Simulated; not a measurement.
# A hypothetical structure for CdSi2GeRu, part 2 of 2

This structure for CdSi2GeRu is made up. Its elements were placed in a known structure type with a cell scaled to their sizes. What cell does the guess relax to, and how far off was it?

DFT, PBEsol, plane-wave PAW, files of the set soft_1, scalar-relativistic, no spin, cell and ions relaxed at zero pressure; PAW set soft_1 (the session's first sound run).

So far: The structure; Relaxing cell and atoms. The relaxed cell has a = 3.804, c = 11.374 Å (conventional setting).

## Step 3: Electronic structure of the relaxed cell

A second self-consistent run takes a narrower smearing and the mesh shown in its input; the bands follow along the standard path of the relaxed lattice.

This step: DFT, PBEsol, plane-wave PAW, files of the set soft_1, scalar-relativistic, no spin, bands and density of states at the relaxed cell; PAW set soft_1.

File input.yaml:

```yaml
crystal:
  lattice:
    - [-1.9020784719, 1.9020784719, 5.6869581062]
    - [1.9020784719, -1.9020784719, 5.6869581062]
    - [1.9020784719, 1.9020784719, -5.6869581062]
  atoms:
    - { symbol: Cd, position: [0.0406012947, 0.0406012947, 0.0] }
    - { symbol: Ru, position: [0.6253577249, 0.6253577249, 0.0] }
    - { symbol: Ge, position: [0.4016559956, 0.4016559956, 0.0] }
    - { symbol: Si, position: [0.7514924924, 0.2514924924, 0.5] }
    - { symbol: Si, position: [0.2514924924, 0.7514924924, 0.5] }
kpoints:
  mp_grid: { grid: [12, 12, 12] }
  band_path:
    path:
      - [[0.0, 0.0, 0.0], [-0.5, 0.5, 0.0], [-0.5, 0.5, -0.05593283], [-0.27796642, 0.27796642, -0.27796642], [0.0, 0.0, 0.0], [0.5, 0.5, -0.5], [0.27796642, 0.72203358, -0.72203358], [0.0, 0.5, -0.5], [-0.25, 0.75, -0.25], [0.05593283, 0.94406717, -0.5], [0.5, 0.5, -0.5]]
      - [[-0.5, 0.5, 0.0], [-0.25, 0.75, -0.25]]
    npoints: 7
scf:
  occupations: { method: fermi_dirac, width: 0.03 }
  n_extra_bands: 9
hamiltonian:
  xc: pbesol
  pseudopotentials: { kind: paw, paw: { folder: soft_1 }, xc_functional: pbe }
output:
  forces: true
  stress: true
  write_bands: true
  dos: { projected: true }
  write_density: true
  write_potential: true
  elf: true
  volumetric_format: npy
```

Launch:

```sh
> dft run input.yaml --threads 4 --pin off --max-ram 8192MiB --backend cpu --events-out ev --progress --plain --runs-dir out
```

Numbers of over 12 decimals in the logs are rounded to 6 here.

What it wrote:

```text
[...]
Crystal: 5 atoms, lattice volume = 82.299 Å³
Basis set: ecut = 420 eV, 1607 PW (Γ), exchange–correlation on 90×90×90 points (8 copies of the dense FFT grid, shifted against one another)
Bands: 38, of which v1, the nominal top of the filled ones, is band 29 counted from 1 (28 counted from 0)
Symmetry: 8 space group operations
[...]
k-points: 163 of 1728 (time reversal used)
[...]
SCF iter   1: F=—  HF=-19499.443515 eV  |F-HF|=—  |Δ(HF+E_count)|=         —  Δρ=9.43e-2  dr2=1.10e1  ethr=3.10e-3  ⟨swp⟩=6.3  Hψ=25793  notcnv=0  defer=1
[...]
SCF iter  10: F=-19497.730549 eV  HF=-19497.730549 eV  |F-HF|=2.16e-8  |Δ(HF+E_count)|=   6.12e-8  Δρ=3.68e-6  dr2=3.20e-8  ethr=1.72e-10  ⟨swp⟩=13.0  Hψ=42343  notcnv=0
SCF 1 converged in 10 iterations: F = -19497.730549 eV  dr2 = 3.20e-8
[...]
NSCF: frozen V_eff on 79 k-points
SCF converged after 10 iterations
Free energy (F): -19497.730549 eV
[...]
Internal energy: -19497.726015 eV  (E = F + TS)
E sigma→0 (E₀):  -19497.728282 eV
Entropy (-TS):   -0.004534 eV (-0.907 meV/atom)
Fermi energy:    13.741951 eV
[...]
--- Forces (eV/Å), atoms counted from 1 ---
  atom   1  Cd     0.00000000    -0.00000000     0.01037049
  atom   2  Ru     0.00000000     0.00000000     0.00152392
  atom   3  Ge     0.00000000    -0.00000000     0.00806695
  atom   4  Si     0.00000000    -0.00000000    -0.01002244
  atom   5  Si    -0.00000000     0.00000000    -0.01002244
  max |Σ_I F_I| component: 8.35e-5 eV/Å
--- Stress (GPa, compression-positive) ---
        0.117411      -0.000000       0.000000
       -0.000000       0.117411      -0.000000
        0.000000      -0.000000      -0.125585
  P = ⅓ Tr σ = 0.0364 GPa (0.364 kbar)
--- Band table (eV; the first three rows and the last of 163) ---
  k-point 0: bands = [... 25 lower, 12.2850, 12.8975, 13.2310, 13.2310, 14.2474, 14.4708, 14.4708, 17.2959, ... 5 higher]
  k-point 1: bands = [... 25 lower, 11.9573, 12.4384, 12.8458, 13.8031, 13.9334, 14.4677, 15.3248, 17.8967, ... 5 higher]
  k-point 2: bands = [... 25 lower, 11.4292, 12.0255, 12.1233, 13.6609, 13.8463, 15.4797, 16.3259, 17.1956, ... 5 higher]
  k-point 162: bands = [... 25 lower, 11.8672, 11.8672, 12.2832, 13.0441, 15.2629, 15.9531, 17.5130, 17.5130, ... 5 higher]
```

The job ended after 21 s (4 threads of Arm Neoverse V1, shared host; peak memory 0.69 GiB; 82 s of CPU time).

Reading the cycles: dr2 is the Hartree energy of the density residual (eV), the measure of convergence; HF is the Harris–Foulkes estimate of the energy, which meets the free energy F at convergence.

Numbers from this step:

- free energy: -19497.7305 eV
- energy at zero smearing: -19497.7283 eV
- smearing term TS: 0.004534 eV
- pressure: 0.03641 GPa

From bands.tsv, the bands that come nearest the Fermi level along the path, at its corners, in eV from the Fermi level:

```
point  band 26  band 27  band 28  band 29  band 30  band 31  band 32  band 33
    Γ    -1.46    -0.84    -0.51    -0.51     0.51     0.73     0.73     3.55
    X    -2.85    -2.07    -1.56    -1.30    -0.63     0.14     2.38     2.41
    Y    -2.86    -2.05    -1.91    -0.88    -0.60     0.46     2.38     2.43
    S    -3.06    -1.52    -1.19    -0.59     0.86     1.80     2.12     2.51
    Γ    -1.46    -0.84    -0.51    -0.51     0.51     0.73     0.73     3.55
    Z    -1.87    -1.87    -1.46    -0.70     1.52     2.21     3.77     3.77
   S1    -3.06    -1.52    -1.19    -0.59     0.86     1.80     2.12     2.51
    N    -3.05    -1.68    -1.22    -0.58     0.70     1.31     2.06     3.55
    P    -3.11    -1.72    -1.72    -1.56    -0.66     0.62     2.44     3.25
   Y1    -2.86    -2.05    -1.91    -0.88    -0.60     0.46     2.38     2.43
    Z    -1.87    -1.87    -1.46    -0.70     1.52     2.21     3.77     3.77
    X    -2.85    -2.07    -1.56    -1.30    -0.63     0.14     2.38     2.41
    P    -3.11    -1.72    -1.72    -1.56    -0.66     0.62     2.44     3.25
```

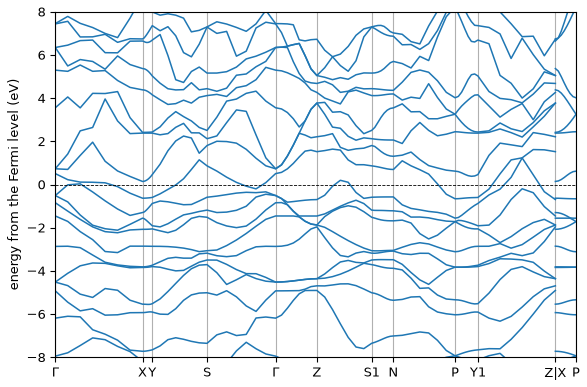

Bands along the path. 19 bands lie wholly below the window drawn.

States per cell as run, both spins, in windows of 1 eV, from dos.tsv (zero at the Fermi level):

| from | to | total |
| --- | --- | --- |
| -8 | -7 | 1.73 |
| -7 | -6 | 0.92 |
| -6 | -5 | 1.95 |
| -5 | -4 | 2.45 |
| -4 | -3 | 3.42 |
| -3 | -2 | 3.13 |
| -2 | -1 | 3.03 |
| -1 | 0 | 2.01 |
| 0 | 1 | 1.95 |
| 1 | 2 | 1.86 |
| 2 | 3 | 2.31 |
| 3 | 4 | 2.39 |
| 4 | 5 | 2.76 |

A further 39.3 states lie below the table's range.

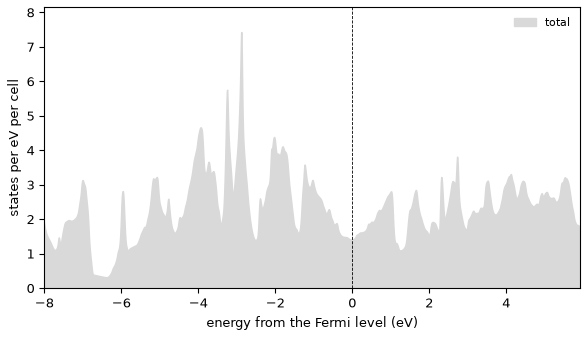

Total density of states, smoothed over about 0.04 eV.

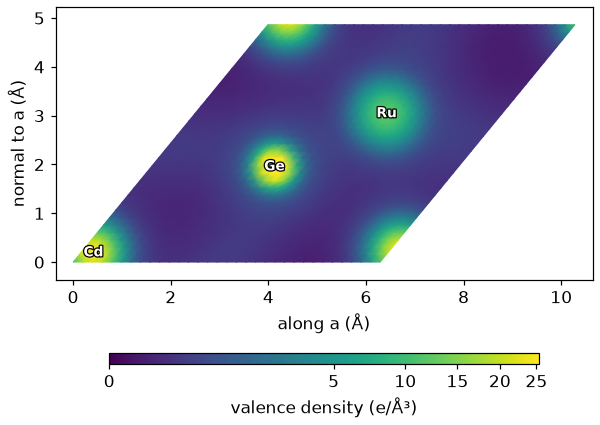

Valence density in the ab plane of the cell as run, not the conventional one, at fractional z = 0.000, with atoms of Cd and Ru and Ge within 0.2 Å of it. It is the smooth field of the valence electrons, not physical close to the nuclei. The colour scale is stretched toward low values.

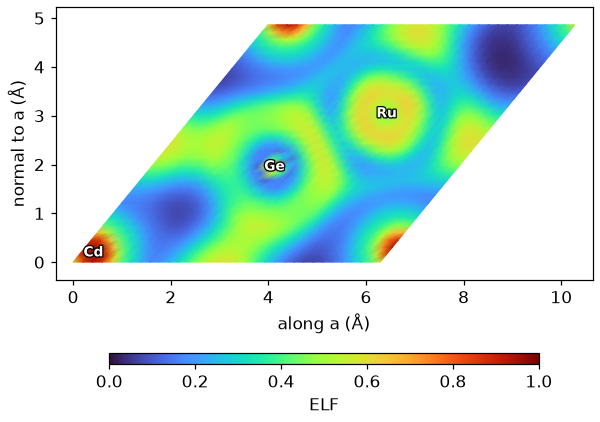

ELF in the ab plane of the cell as run, not the conventional one, at fractional z = 0.000, with atoms of Cd and Ru and Ge within 0.2 Å of it. It is the smooth field of the valence electrons, not physical close to the nuclei.

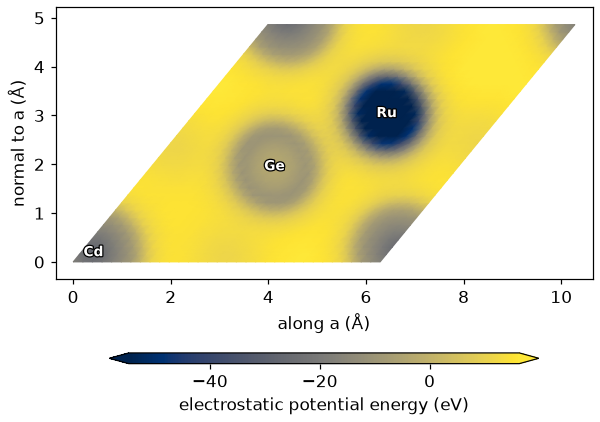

Electrostatic potential energy in the ab plane of the cell as run, not the conventional one, at fractional z = 0.000, with atoms of Cd and Ru and Ge within 0.2 Å of it. With pseudopotentials it is smooth inside the atoms' cores, unlike the true potential.

## Step 4: Summary of results

| Property | Result |
| --- | --- |
| space group, relaxed | I4mm |
| conventional cell | a = 3.804, b = 3.804, c = 11.374 Å; α = 90.0°, β = 90.0°, γ = 90.0° |
| volume per atom | 16.46 Å³ (guess 14.74) |

In words: CdSi2GeRu relaxes to I4mm with a = 3.804, b = 3.804 and c = 11.374 Å. The guessed volume was 10 % too small. The space group I4mm was held in the relaxation, so the end point is a stationary structure within it and may be a saddle against distortions or other arrangements. Bands cross the Fermi level, so it is a metal or semimetal at this level. On the 12×12×12 mesh with the narrower smearing (relaxed on 9×9×9) the largest force component is 0.010 eV/Å and the largest stress component is 0.126 GPa, against the relaxation's thresholds of 0.015 eV/Å and 0.05 GPa. The cutoff wasn't tested. A vector of the cell changed its length by 15 %, more than the volume shows. No dispersion term is used, so weakly bound directions may come out too long. The runs have no spin, and magnetism wasn't tested. Nothing here tests whether the compound is stable against decomposition.

[Logs are printed without paths, hosts, clocks, repeated set-up lines and the standing remarks that a program may print on its own settings, such as how far it seeks lower states.]

[Hosts, paths, dates, database ids (printed as entryN), source tags and the programs' standing remarks are cut or masked in the printed files.]
